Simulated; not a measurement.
**Run report: GeH$_{2}$F (charge −1), single-point calculation**

System: GeH$_{2}$F, charge −1.
Method: BLYP/STO-3G, RKS.

A bond length was changed on purpose from its optimised value.

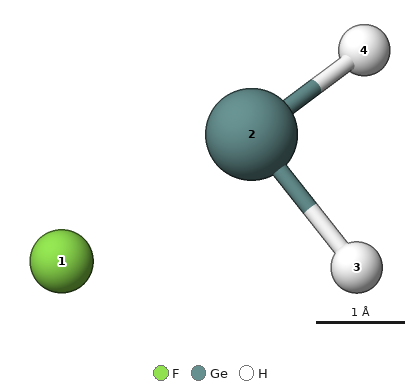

**Figure 1.** The structure (ball-and-stick view, seen at a tilt; atoms are numbered from 1 in the order of the input). Sticks mark near contacts. Bond lengths as drawn: Ge–H 1.95 Å.

## Input
```yaml
crystal:
  periodic: [false, false, false]
  atoms:
    - {symbol: F, position_ang: [-0.384381, -0.737787, 3.495924]}
    - {symbol: Ge, position_ang: [0.551710, -0.433670, -0.262640]}
    - {symbol: H, position_ang: [-1.254550, -0.490040, -0.992470]}
    - {symbol: H, position_ang: [0.619180, 1.509430, -0.361540]}
basis:
  gaussian:
    orbitals: STO-3G
total_charge: -1
hamiltonian:
  xc: {name: BLYP}
accuracy: high
```

Machine: 1 thread of Arm Neoverse V1, 24 GiB of memory available, shared host.

Run as:
```bash
dft run in.yaml --threads 1 --pin off --max-ram 2610MiB --events-out events.jsonl --progress --plain --runs-dir runs
```

## Output
```
Functional definition: BLYP
  name "BLYP"
  parameter beta = 0.0042
  parameter a = 0.04918
  parameter b = 0.132
  parameter c = 0.2533
  parameter d = 0.349
  exchange = b88_x(beta = beta)
  correlation = lyp_c(a = a, b = b, c = c, d = d)
306 factors; integrals over basis functions are off by at most 3.5e-8 eV
mean field evaluation 1: about -58151.3699 eV, gradient 1.3e2 eV
mean field evaluation 2: about -58171.2328 eV, gradient 7.5e0 eV
mean field evaluation 4: about -58133.3939 eV, gradient 5.3e1 eV
mean field evaluation 8: about -58280.7373 eV, gradient 2.6e2 eV
mean field evaluation 16: about -58560.5743 eV, gradient 8.6e0 eV
mean field evaluation 32: about -58561.0042 eV, gradient 6.7e-3 eV
mean field evaluation 64: about -58560.9753 eV, gradient 2.0e0 eV
mean field evaluation 96: about -58560.9729 eV, gradient 1.1e0 eV
mean field -58561.00417153 eV, -2152.0772092294 hartree, gradient 2.8e-8 eV, S^2 0.000000; 6 other end points of the search recorded, 0 dependent functions left out
reference -58561.00420844 eV, -2152.0772105860 hartree; 22, 22 occupied and 3, 3 virtual orbitals, 306 factors
Total energy: -58561.00420844 eV, -2152.0772105860 hartree
```

## Results in brief

```json
{"quantity": "outcome", "value": "converged"}
{"quantity": "total energy", "value": "−2152.077211 hartree"}
{"quantity": "basis functions", "value": "25"}
{"quantity": "SCF solution under orbital rotations", "value": "stable"}
{"quantity": "wall time", "value": "3.6 s"}
{"quantity": "peak memory", "value": "0.091 GiB"}
```
